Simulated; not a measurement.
**Monolayer of MoTe2, 3 atoms, biaxial strain -4.0 %**

Aim: the perfect cell at several levels of theory (PBEsol, HSE06 and r²SCAN), as the reference that defects and stacks are counted from.

All numbers are computed with an electronic-structure code (PAW, plane waves).

**1. The system as built**

3 atoms (1 Mo, 2 Te); a = 3.351 Å, b = 3.351 Å, c = 18.000 Å, α = 90.00°, β = 90.00°, γ = 120.00°.

Steps to follow: (2) PBEsol relaxation at a 9×9×1 mesh, on 1 × data-centre GPU with 2 threads; (3) HSE06 single point at a 6×6×1 mesh, on 1 × data-centre GPU with 2 threads; (4) r²SCAN single point at a 6×6×1 mesh, on 1 × data-centre GPU with 2 threads.

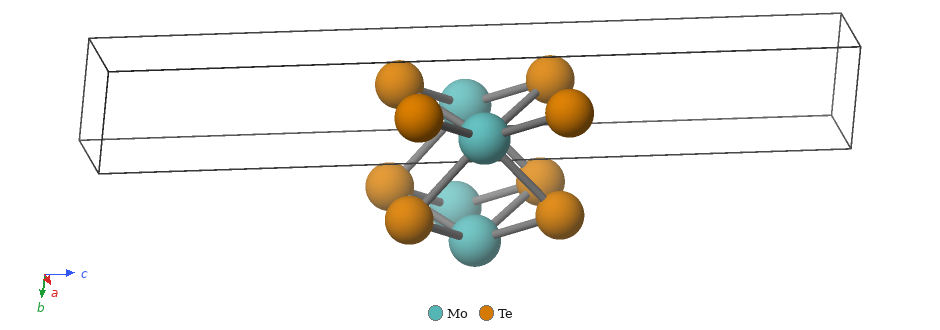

Start, viewed from the side, with c running across the picture; molybdenum teal, tellurium orange. 2×2×1 cells are drawn. Atoms on faces are repeated.

As a file:

```
Mo Te
1.0
     3.35128    0.00000    0.00000
    -1.67564    2.90230    0.00000
     0.00000    0.00000   18.00000
Mo Te
1 2
Direct
  0.33333 0.66667 0.50000
  0.66667 0.33333 0.60019
  0.66667 0.33333 0.39981
```

**2. Relaxing the atoms with PBEsol**

Contents of in.yaml:

```yaml
crystal:
  lattice:
    - [3.351282, 0.000000, 0.000000]
    - [-1.675641, 2.902296, 0.000000]
    - [0.000000, 0.000000, 18.000000]
  atoms:
    - { symbol: Mo, position: [0.333333, 0.666667, 0.500000] }
    - { symbol: Te, position: [0.666667, 0.333333, 0.600186] }
    - { symbol: Te, position: [0.666667, 0.333333, 0.399814] }
kpoints:
  mp_grid: { grid: [9, 9, 1] }
hamiltonian:
  xc: pbesol
scf:
  occupations: { method: fermi_dirac, width: 0.01 }
relax:
  f_tol: 0.03
  max_steps: 80
  escape_saddle: false
  adjacent_minimum: "off"
output:
  forces: true
  eigenvalues: true
  populations: true
  write_density: true
  write_potential: true
  elf: true
  volumetric_format: npy
```

Launch:

```console
$ dft run in.yaml --threads 2 --pin off --max-ram 30400MiB --runs-dir r --events-out ev --progress --plain --backend cuda --devices 0, --max-vram 18GiB
```

What it wrote:

```text
Pseudopotentials: kind: paw
Functional definition: PBEsol
  exchange = pbesol_x
  correlation = pbesol_c
Crystal: 3 atoms, lattice volume = 175.075 Å³
Basis set: ecut = 420 eV, 3493 PW (Γ), exchange–correlation on 48×48×250 points (8 copies of the dense FFT grid, shifted against one another)
Bands: 28, of which v1, the nominal top of the filled ones, is band 23 counted from 1 (22 counted from 0)
Symmetry: 12 space group operations
Space group: P-6m2 (ITA 187), of the structure as read, at distance tolerance 5.6e-5 Å
k-points: 12 of 81 (time reversal used)
Non-local potential: Mo, projectors of the file, l = 0: 3, l = 1: 2, l = 2: 2, l = 3: 1
Non-local potential: Te, projectors of the file, l = 0: 2, l = 1: 2, l = 2: 2, l = 3: 2
PAW form: soft (Blöchl's): semilocal exchange-correlation on the pseudo side does not see the compensation charge
PAW frozen core: Mo, regenerated for the run's functional, and the local potential with it (the file was generated under x = pbe(κ = 0.804, μ = 0.2195149727645171), c = pbe(β = 0.06672455060314922))
PAW frozen core: Te, regenerated for the run's functional, and the local potential with it (the file was generated under x = pbe(κ = 0.804, μ = 0.2195149727645171), c = pbe(β = 0.06672455060314922))
PAW one-centre angular grid: Mo, 590 points (default); XC on 64 Gauss nodes
PAW one-centre angular grid: Te, 590 points (default); XC on 64 Gauss nodes
Initial density: superposition of atomic densities (neutral atoms: chi_scale 0, normalization atom), corrected by the library's trained network
Initial wavefunctions: pseudopotential atomic-orbital guess
Functional: x = pbesol(κ = 0.804, μ = 0.12345679012345678), c = pbesol(β = 0.046)
SCF iter   1: F=—  HF=-18701.102336 eV  |F-HF|=—  |Δ(HF+E_count)|=         —  Δρ=4.16e-3  dr2=2.85e-2  ethr=1.77e-3  ⟨swp⟩=10.8  Hψ=1854  notcnv=0
preconditioner: auto → Resta (q_TF=auto, 2.183 Å⁻¹)  ε∞=3.3  [insulator: Δε(μ)=1.293 eV  Ē_g=7.832 eV  σ=0.010 eV  W_gap=1.00  n_scr=18 (ndim 8)  ℏωp=11.9 eV  f_vac=0.587  D(μ)=0.00/eV (n_scr^D=0)  ε∞_Penn≈3.3  vacuum switching on, ρ_ref=4.4e-3 e/Å³]
SCF iter   2: F=—  HF=-18701.098783 eV  |F-HF|=—  |Δ(HF+E_count)|=   3.55e-3  Δρ=2.14e-3  dr2=5.61e-3  ethr=6.20e-5  ⟨swp⟩=2.9  Hψ=632  notcnv=0  defer=12
SCF iter   3: F=—  HF=-18701.100864 eV  |F-HF|=—  |Δ(HF+E_count)|=   2.08e-3  Δρ=1.36e-3  dr2=1.08e-2  ethr=1.22e-5  ⟨swp⟩=3.0  Hψ=561  notcnv=0  defer=12
SCF iter   4: F=—  HF=-18701.099802 eV  |F-HF|=—  |Δ(HF+E_count)|=   1.06e-3  Δρ=2.79e-4  dr2=2.40e-4  ethr=1.22e-5  ⟨swp⟩=2.9  Hψ=464  notcnv=0  defer=12
iter 5 did not close the SCF: its close was put off for the readings that it lacked (scf_convergence_deferred on its scf_iter line)
SCF iter   5: F=-18701.099852 eV  HF=-18701.099844 eV  |F-HF|=8.02e-6  |Δ(HF+E_count)|=   4.16e-5  Δρ=5.72e-5  dr2=1.29e-5  ethr=5.21e-7  ⟨swp⟩=2.0  Hψ=424  notcnv=0  defer=12
SCF iter   6: F=-18701.099853 eV  HF=-18701.099852 eV  |F-HF|=9.17e-7  |Δ(HF+E_count)|=   8.43e-6  Δρ=1.95e-5  dr2=1.44e-6  ethr=2.80e-8  ⟨swp⟩=17.9  Hψ=3054  notcnv=0
SCF 1 converged in 6 iterations: F = -18701.099853 eV  dr2 = 1.44e-6
relax step   1: F+E_penalty+E_count = -18701.09985285 eV  Δ(F+E_penalty+E_count) = +0.000e0 eV  max|allowed force component| = 8.760e-1 eV/Å  Δτ_max = 0.0000 Å  (6 SCF iters, dr2 threshold 2.25e-5 eV, accepted)
Initial density: handed on by an earlier stage of this run
Initial wavefunctions: those handed on with the density
iter 1 solved again at ethr=8.44e-4 eV; its pass at ethr=3.10e-3 eV (dr2=3.88e-1 eV) is discarded
SCF iter   1: F=—  HF=-18700.978897 eV  |F-HF|=—  |Δ(HF+E_count)|=         —  Δρ=1.00e-2  dr2=3.90e-1  ethr=8.44e-4  ⟨swp⟩=1.1  Hψ=1559  notcnv=0
preconditioner: auto → Resta (q_TF=auto, 2.183 Å⁻¹)  ε∞=3.7  [insulator: Δε(μ)=0.649 eV  Ē_g=7.306 eV  σ=0.010 eV  W_gap=1.00  n_scr=18 (ndim 8)  ℏωp=11.9 eV  f_vac=0.566  D(μ)=0.00/eV (n_scr^D=0)  ε∞_Penn≈3.7  vacuum switching on, ρ_ref=3.9e-3 e/Å³]
SCF iter   2: F=—  HF=-18700.984747 eV  |F-HF|=—  |Δ(HF+E_count)|=   5.85e-3  Δρ=9.59e-3  dr2=5.93e-1  ethr=8.44e-4  ⟨swp⟩=2.9  Hψ=503  notcnv=0
SCF iter   3: F=—  HF=-18700.931264 eV  |F-HF|=—  |Δ(HF+E_count)|=   5.35e-2  Δρ=3.19e-3  dr2=1.61e-2  ethr=8.44e-4  ⟨swp⟩=2.2  Hψ=503  notcnv=0
SCF iter   4: F=—  HF=-18700.928476 eV  |F-HF|=—  |Δ(HF+E_count)|=   2.79e-3  Δρ=5.51e-4  dr2=5.04e-4  ethr=3.50e-5  ⟨swp⟩=2.3  Hψ=558  notcnv=0
SCF iter   5: F=—  HF=-18700.928468 eV  |F-HF|=—  |Δ(HF+E_count)|=   7.91e-6  Δρ=1.04e-4  dr2=4.19e-5  ethr=1.04e-7  ⟨swp⟩=13.3  Hψ=3776  notcnv=0
SCF iter   6: F=-18700.928476 eV  HF=-18700.928482 eV  |F-HF|=5.61e-6  |Δ(HF+E_count)|=   1.41e-5  Δρ=4.63e-5  dr2=1.10e-5  ethr=9.12e-8  ⟨swp⟩=15.2  Hψ=3303  notcnv=0
SCF 2 converged in 6 iterations: F = -18700.928476 eV  dr2 = 1.10e-5
relax step   2: F+E_penalty+E_count = -18700.92847649 eV  Δ(F+E_penalty+E_count) = +1.714e-1 eV  max|allowed force component| = 1.560e0 eV/Å  Δτ_max = 0.1894 Å  (6 SCF iters, dr2 threshold 4.80e-5 eV, rejected (line search))
iter 1 solved again at ethr=3.50e-4 eV; its pass at ethr=3.10e-3 eV (dr2=1.61e-1 eV) is discarded
SCF iter   1: F=—  HF=-18701.170565 eV  |F-HF|=—  |Δ(HF+E_count)|=         —  Δρ=6.59e-3  dr2=1.61e-1  ethr=3.50e-4  ⟨swp⟩=1.9  Hψ=1490  notcnv=0
preconditioner: auto → Resta (q_TF=auto, 2.183 Å⁻¹)  ε∞=3.5  [insulator: Δε(μ)=0.940 eV  Ē_g=7.582 eV  σ=0.010 eV  W_gap=1.00  n_scr=18 (ndim 8)  ℏωp=11.9 eV  f_vac=0.584  D(μ)=0.00/eV (n_scr^D=0)  ε∞_Penn≈3.5  vacuum switching on, ρ_ref=4.2e-3 e/Å³]
SCF iter   2: F=—  HF=-18701.167707 eV  |F-HF|=—  |Δ(HF+E_count)|=   2.86e-3  Δρ=5.53e-3  dr2=1.73e-1  ethr=3.50e-4  ⟨swp⟩=3.2  Hψ=525  notcnv=0
SCF iter   3: F=—  HF=-18701.149236 eV  |F-HF|=—  |Δ(HF+E_count)|=   1.85e-2  Δρ=2.03e-3  dr2=5.56e-3  ethr=3.50e-4  ⟨swp⟩=2.2  Hψ=494  notcnv=0
SCF iter   4: F=—  HF=-18701.148173 eV  |F-HF|=—  |Δ(HF+E_count)|=   1.06e-3  Δρ=3.11e-4  dr2=1.73e-4  ethr=1.21e-5  ⟨swp⟩=2.6  Hψ=507  notcnv=0
SCF iter   5: F=—  HF=-18701.148050 eV  |F-HF|=—  |Δ(HF+E_count)|=   1.23e-4  Δρ=7.70e-5  dr2=2.12e-5  ethr=3.77e-7  ⟨swp⟩=2.0  Hψ=467  notcnv=0
SCF iter   6: F=—  HF=-18701.148330 eV  |F-HF|=—  |Δ(HF+E_count)|=   2.80e-4  Δρ=1.92e-5  dr2=1.94e-6  ethr=4.61e-8  ⟨swp⟩=2.0  Hψ=447  notcnv=0
iter 7 did not close the SCF: its close was put off until two iterations running show no level that it waits for move by more than its bar (scf_convergence_deferred on its scf_iter line)
SCF iter   7: F=-18701.148331 eV  HF=-18701.148331 eV  |F-HF|=6.03e-8  |Δ(HF+E_count)|=   9.75e-7  Δρ=4.37e-6  dr2=6.31e-8  ethr=2.17e-10  ⟨swp⟩=11.2  Hψ=2785  notcnv=0
SCF iter   8: F=-18701.148331 eV  HF=-18701.148331 eV  |F-HF|=3.64e-12  |Δ(HF+E_count)|=   7.07e-8  Δρ=1.20e-6  dr2=2.37e-9  ethr=1.37e-10  ⟨swp⟩=8.3  Hψ=2323  notcnv=0
SCF 3 converged in 8 iterations: F = -18701.148331 eV  dr2 = 2.37e-9
relax step   3: F+E_penalty+E_count = -18701.14833076 eV  Δ(F+E_penalty+E_count) = -4.848e-2 eV  max|allowed force component| = 4.869e-2 eV/Å  Δτ_max = 0.0604 Å  (8 SCF iters, accepted)
SCF iter   1: F=—  HF=-18701.148237 eV  |F-HF|=—  |Δ(HF+E_count)|=         —  Δρ=1.84e-4  dr2=1.17e-4  ethr=2.51e-6  ⟨swp⟩=3.2  Hψ=730  notcnv=0
preconditioner: auto → Resta (q_TF=auto, 2.183 Å⁻¹)  ε∞=3.4  [insulator: Δε(μ)=1.022 eV  Ē_g=7.629 eV  σ=0.010 eV  W_gap=1.00  n_scr=18 (ndim 8)  ℏωp=11.9 eV  f_vac=0.583  D(μ)=0.00/eV (n_scr^D=0)  ε∞_Penn≈3.4  vacuum switching on, ρ_ref=4.2e-3 e/Å³]
SCF iter   2: F=—  HF=-18701.148234 eV  |F-HF|=—  |Δ(HF+E_count)|=   3.09e-6  Δρ=1.48e-4  dr2=1.25e-4  ethr=2.55e-7  ⟨swp⟩=2.0  Hψ=499  notcnv=0
SCF iter   3: F=—  HF=-18701.148332 eV  |F-HF|=—  |Δ(HF+E_count)|=   9.81e-5  Δρ=5.63e-5  dr2=4.51e-6  ethr=2.55e-7  ⟨swp⟩=2.0  Hψ=370  notcnv=0
SCF iter   4: F=—  HF=-18701.148499 eV  |F-HF|=—  |Δ(HF+E_count)|=   1.67e-4  Δρ=9.49e-6  dr2=1.36e-7  ethr=9.81e-9  ⟨swp⟩=2.0  Hψ=443  notcnv=0
SCF iter   5: F=-18701.148499 eV  HF=-18701.148499 eV  |F-HF|=7.53e-9  |Δ(HF+E_count)|=   4.63e-9  Δρ=2.07e-6  dr2=1.61e-8  ethr=2.17e-10  ⟨swp⟩=11.7  Hψ=2471  notcnv=0
SCF 4 converged in 5 iterations: F = -18701.148499 eV  dr2 = 1.61e-8
relax step   4: F+E_penalty+E_count = -18701.14849873 eV  Δ(F+E_penalty+E_count) = -1.680e-4 eV  max|allowed force component| = 1.301e-4 eV/Å  Δτ_max = 0.0035 Å  (5 SCF iters, accepted)
SCF converged after 5 iterations
Free energy (F): -18701.148499 eV
Harris-Foulkes:  -18701.148499 eV  (|F-HF|=7.53e-9)
Internal energy: -18701.148499 eV  (E = F + TS)
E sigma→0 (E₀):  -18701.148499 eV
Fermi energy:    3.158878 eV
--- Per-component energies (eV) ---
  E_band       = -1024.139172
  E_kinetic    = 809.374155
  E_local      = -30655.454894  (includes V_loc(G=0)·N_el)
  E_nonlocal   = -469.386596
  E_hartree    = 15319.462679
  E_xc         = -431.801692
  E_vxc        = -440.310110  (∫ρ·V_xc dr)
  E_paw        = -12314.527496  (= ΣΔE_a)
  E_vpaw       = -907.302584  (= ΣTr[D̂ρ^β])
  E_aug_tail   = -0.000306  (compensation charges beyond the density's cutoff)
  E_ewald      = 9040.226722
  E_core_change = 0.958930  (= ΣΔE_core)
  E_smearing   = -0.000000  (= −TS)
  E_closure    = -0.000000  (closes the sum)
  Σ components = -18701.148499   (vs F -18701.148499, Δ=0.00e0)
--- Forces (eV/Å), atoms counted from 1 ---
  atom   1  Mo    -0.00000000     0.00000000     0.00000000
  atom   2  Te     0.00000000    -0.00000000     0.00013009
  atom   3  Te     0.00000000    -0.00000000    -0.00013009
  max |Σ_I F_I| component: 1.85e-17 eV/Å
--- Band table (eV; the first three rows and the last of 12) ---
  k-point 0: bands = ["-57.9390", "-34.0393", "-34.0393", "-34.0297", "-34.0297", "-33.9574", "-33.9574", "-33.9468", "-33.9468", "-33.9409", "-33.9346", "-32.2371", "-31.9206", "-31.9206", "-10.7696", "-9.9006", "-2.9544", "0.0820", "1.1220", "1.1220", "1.4571", "1.9520", "1.9520", "6.2781", "6.2781", "6.5421", "6.5421", "6.5725"]
  k-point 1: bands = ["-57.9368", "-34.0385", "-34.0346", "-34.0321", "-34.0253", "-33.9590", "-33.9587", "-33.9521", "-33.9473", "-33.9388", "-33.9322", "-32.2250", "-31.9471", "-31.9259", "-10.5626", "-9.7478", "-2.7284", "-0.0761", "0.7044", "1.2984", "1.5094", "1.7054", "1.8825", "5.3803", "5.4692", "6.0935", "6.3649", "6.8375"]
  k-point 2: bands = ["-57.9313", "-34.0393", "-34.0365", "-34.0229", "-34.0142", "-33.9642", "-33.9625", "-33.9620", "-33.9484", "-33.9339", "-33.9257", "-32.1948", "-32.0136", "-31.9392", "-9.9683", "-9.3096", "-2.1563", "-0.5732", "-0.3576", "1.1691", "1.2803", "1.4696", "1.7691", "4.0529", "4.8883", "5.2597", "6.4769", "7.3902"]
  k-point 11: bands = ["-57.9182", "-34.0456", "-34.0130", "-34.0093", "-34.0082", "-33.9846", "-33.9740", "-33.9577", "-33.9559", "-33.9271", "-33.9116", "-32.1237", "-32.0946", "-32.0475", "-7.6885", "-7.6758", "-2.5176", "-2.3663", "-1.7472", "-0.9609", "-0.4141", "0.4751", "2.4898", "4.0362", "4.0787", "5.4135", "7.1390", "7.5790"]
--- Relaxed structure (4 steps of the walk, 3 accepted, 0 SCFs on fresh bases) ---
  F+E_penalty+E_count = -18701.14849873 eV   max|allowed force component| = 1.301e-4 eV/Å
  atoms:
    - { symbol: Mo, position: [0.33333333333333337, 0.6666666666666667, 0.5] }
    - { symbol: Te, position: [0.6666666666666667, 0.33333333333333337, 0.603352131113401] }
    - { symbol: Te, position: [0.6666666666666667, 0.33333333333333337, 0.39664786888659886] }
--- Löwdin populations: 3 sites ---
  site symbol       q [e]
     0     Mo     14.1071
     1     Te     15.8397
     2     Te     15.8397
  spilling = 0.004640 (of n_electrons = 46.000000)
```

Wall time 8.8 s (1 × data-centre GPU with 2 threads, shared host); peak host memory 1.2 GiB.

Step by step:

```
accepted step  energy change (eV)  largest force component (eV/Å)  SCF cycles
            1               0.000                           0.876           6
            2              -0.048                           0.049           8
            3              -0.049                           0.000           5
```

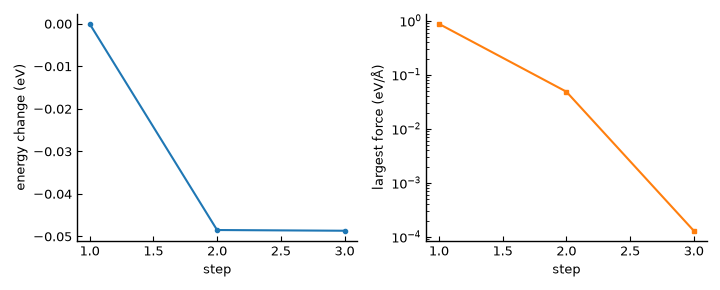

Energy and largest force component along the relaxation.

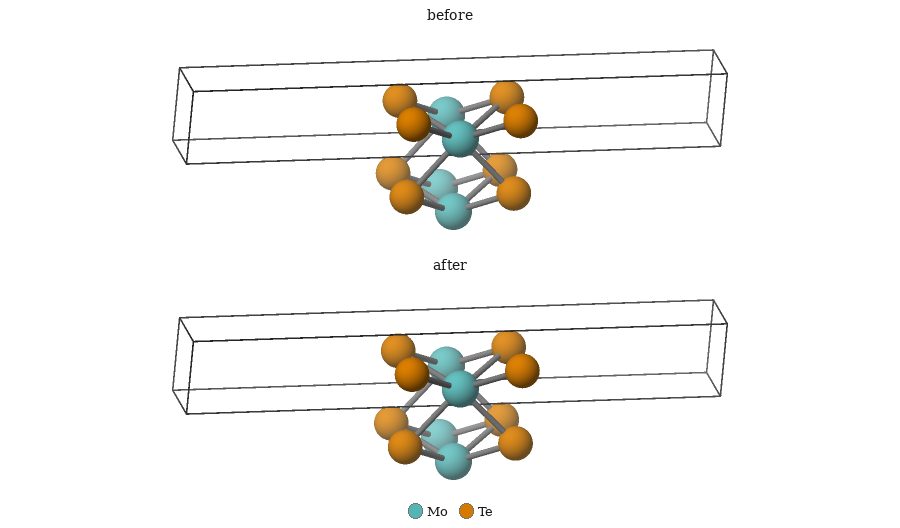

The cell before and after the relaxation. 2×2×1 cells are drawn.

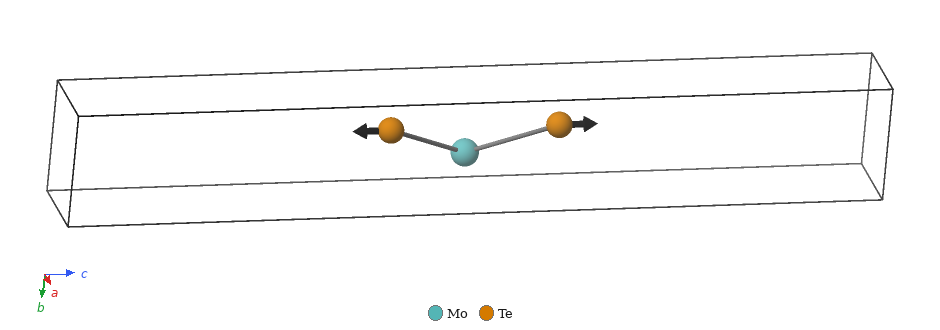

The relaxed cell; black arrows show the larger shifts of the atoms, drawn 15 times longer.

Top filled level 2.651 eV, lowest empty level 3.675 eV: 1.02 eV apart at a 9×9×1 mesh.

The top filled level lies 4.62 eV and the lowest empty level 3.60 eV below the vacuum level.

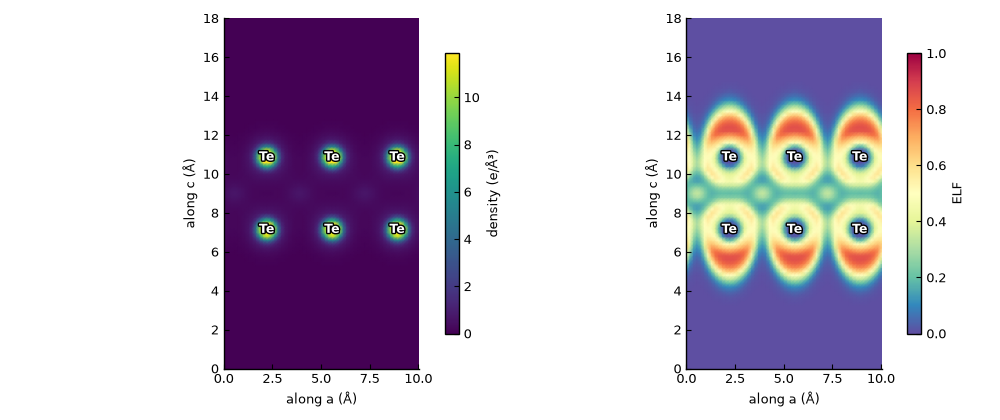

Density (left) and ELF (right) in a lattice plane of the grid's cell (edges 3.35 and 18.00 Å, at 0.333 of the third edge), which holds Te. Only atoms in the plane are labelled; the density scale stops at 11.87 e/Å³. Both are smooth fields of the valence electrons: close to the nuclei they are not physical.

The highest ELF values outside the cores: 0.86 beside Te, off the lines to its neighbours, 1.5 Å from Te; 0.62 on the Te–Mo line, 1.2 Å from Te.

(Continued in part 2 of 2.)
